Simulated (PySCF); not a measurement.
**Run report: Si₂H₆O, NMR shielding calculation**

Si₂H₆O (disilanol), computed with GIAO KT2/pcSseg-1 NMR shielding, non-relativistic, gas phase (PySCF 2.14.0).

The geometry comes from this level: GFN2-xTB, MD frame at 3900 fs, 250 K. Figures and captions count atoms from 1; the log counts them from 0 in places.

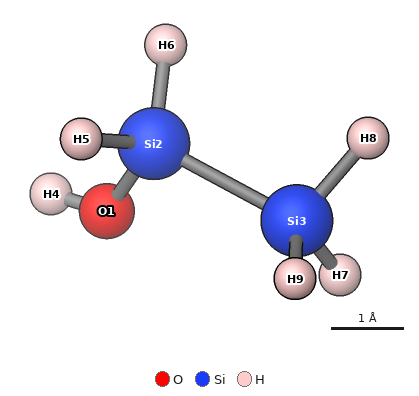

Fig. 1: The input geometry (ball-and-stick view, seen at a tilt; atoms are numbered from 1 in the order of the input).

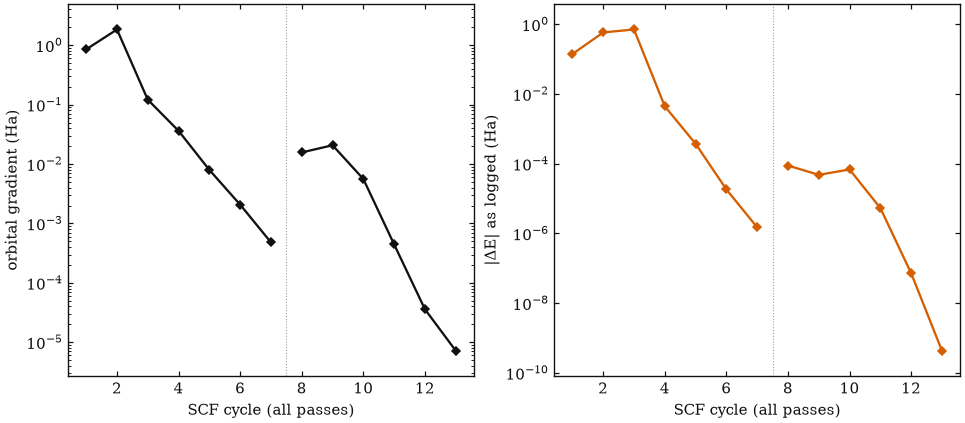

Fig. 2: Convergence of the self-consistent field: orbital gradient and size of the energy change against the SCF cycle. The dotted line marks the change from a coarse to the final integration grid. The first 7 cycles use a coarse grid, the final grid takes over at cycle 8, and the field converges after 13 cycles in all.

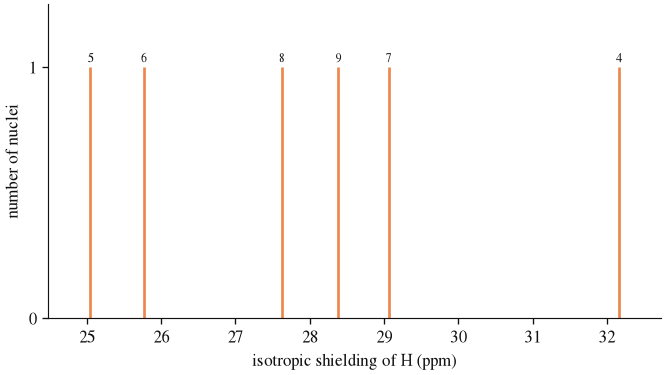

Fig. 3: Isotropic shieldings of the hydrogen nuclei in this fixed geometry, labelled by atom number; shielding grows to the right, so chemical shift grows to the left. The least shielded is H5 (25.0 ppm), the most shielded H4 (32.2 ppm).

These pictures come from the run below.

## Input file
```
{"job": {"kind": "nmr", "xc": "KT2", "basis": "pcSseg-1", "pop": false}, "charge": 0, "multiplicity": 1}
O     -1.368205    -0.424326     0.981064
Si    -0.023254     0.285678     1.488398
Si    -0.457405     0.913516     3.701034
H     -1.433527    -0.827343     0.140273
H      0.210182     1.506298     0.574312
H      1.133303    -0.595762     1.315433
H     -1.360418     0.097128     4.379689
H      0.855178     0.624943     4.425422
H     -0.837829     2.296698     3.936345
```

The first line tells a small driver script what to run in PySCF; the rest is the geometry in Å.

Run as:
```bash
OMP_NUM_THREADS=1 python <driver script> task.json out
```

## The program's output
```
coarse grid: 8056 points
cycle   1  E = -663.7240839283  dE =  1.401e-01  |g| = 8.515e-01  |ddm| = 2.586e+00
cycle   2  E = -663.1395936890  dE =  5.845e-01  |g| = 1.842e+00  |ddm| = 3.120e+00
cycle   3  E = -663.8499691540  dE = -7.104e-01  |g| = 1.211e-01  |ddm| = 2.779e+00
cycle   4  E = -663.8543988410  dE = -4.430e-03  |g| = 3.620e-02  |ddm| = 2.433e-01
cycle   5  E = -663.8547735317  dE = -3.747e-04  |g| = 7.963e-03  |ddm| = 5.620e-02
cycle   6  E = -663.8547918731  dE = -1.834e-05  |g| = 2.072e-03  |ddm| = 1.408e-02
cycle   7  E = -663.8547933667  dE = -1.494e-06  |g| = 4.798e-04  |ddm| = 3.517e-03
final grid: 67296 points
cycle   8  E = -663.9380173631  dE = -8.856e-05  |g| = 1.569e-02  |ddm| = 2.044e-02
cycle   9  E = -663.9379693211  dE =  4.804e-05  |g| = 2.072e-02  |ddm| = 2.504e-02
cycle  10  E = -663.9380376570  dE = -6.834e-05  |g| = 5.600e-03  |ddm| = 2.039e-02
cycle  11  E = -663.9380429937  dE = -5.337e-06  |g| = 4.438e-04  |ddm| = 4.850e-03
cycle  12  E = -663.9380430659  dE = -7.224e-08  |g| = 3.594e-05  |ddm| = 7.346e-04
cycle  13  E = -663.9380430664  dE = -4.318e-10  |g| = 7.210e-06  |ddm| = 5.794e-05
converged SCF energy = -663.9380430664

GIAO shielding tensors (ppm)
atom      isotropic    diamagn.    paramagn.     s11        s22        s33       span
  0 O      334.041     388.974     -54.933    271.301    345.506    385.317    114.016
  1 Si     380.750     881.882    -501.132    302.827    361.758    477.664    174.838
  2 Si     480.994     881.889    -400.895    456.597    480.689    505.697     49.100
  3 H       32.161      33.743      -1.582     23.793     26.586     46.104     22.311
  4 H       25.045      29.267      -4.222     21.905     23.950     29.282      7.377
  5 H       25.763      30.202      -4.439     22.407     24.626     30.256      7.848
  6 H       29.067      29.600      -0.534     25.874     26.819     34.508      8.634
  7 H       27.624      27.282       0.342     24.703     25.626     32.545      7.842
  8 H       28.382      28.545      -0.163     25.264     25.969     33.914      8.650
```

## Results in brief

- outcome: converged
- total energy: −663.938043 hartree
- HOMO: −6.96 eV
- LUMO: −1.29 eV
- dipole moment: 1.34 D
- isotropic shielding, O: 334.0 ppm
- isotropic shielding, Si: 380.7 to 481.0 ppm
- isotropic shielding, H: 25.0 to 32.2 ppm
- hardware: 1 CPU thread, shared host
- wall time: 5.7 s
- peak memory: 0.38 GiB

Hardware: one thread of Arm Neoverse V1. The machine was shared with other jobs.
